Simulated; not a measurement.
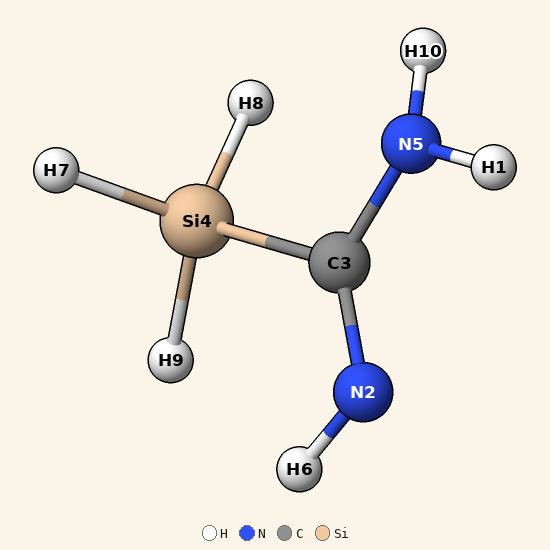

Harmonic vibrations computed with RKS PBE0-D4/def2-TZVP at a stationary point of the same level.

Q: How many imaginary frequencies does it have?

A: A minimum: no imaginary frequency, and the lowest mode lies at 73 cm⁻¹.

Q: How many vibrational modes are there, and where do they lie?

A: 24 modes: 73, 234, 343, 373, 422, 561, 636, 679, 708, 846, 915, 934, 943, 1122, 1154, 1390, 1624, 1676, 2214, 2236, 2248, 3532, 3577, 3720 cm⁻¹.

A run of the PBE0-D4/def2-TZVP vibrational analysis behind this (10 atoms in its input) needed 82 s of wall time on 4 threads of Arm Neoverse V1. The host was shared with other jobs. The program was a development build.
